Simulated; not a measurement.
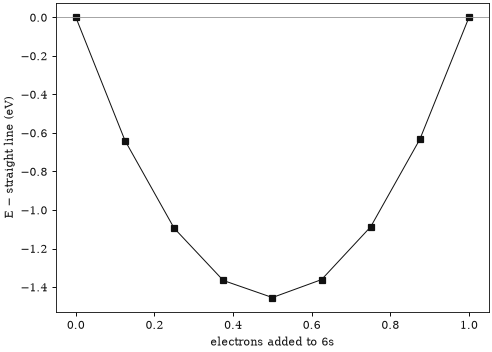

Level of theory: Dirac Kohn-Sham, PBE, spin-unpolarised, spherical densities, point nucleus. Computed with the in-house radial solver. The occupation of the 6s shell is varied from At⁴⁺ ([Xe] 4f14 5d10 6s1 6p2 (6p1/2: 2)) to At³⁺ ([Xe] 4f14 5d10 6s2 6p2 (6p1/2: 2)), with spherical fractional occupations. The plot shows the total energy less the straight line between the end points.

Is the energy convex or concave in the occupation, and by how much?

The curve is convex (below the straight line), with the largest deviation among the points computed, −1.45 eV, at 0.5. The end points differ by 52.2 eV, the energy to take the electron out. Convexity is the delocalisation error: fractional charges are too low in energy. The shell lies under occupied ones, so the straight line is a guide here rather than an exact condition.

Time and hardware: 9 timed runs behind this needed 0.15 to 0.16 s of wall time each (median 0.15 s), on one thread (processor not recorded).
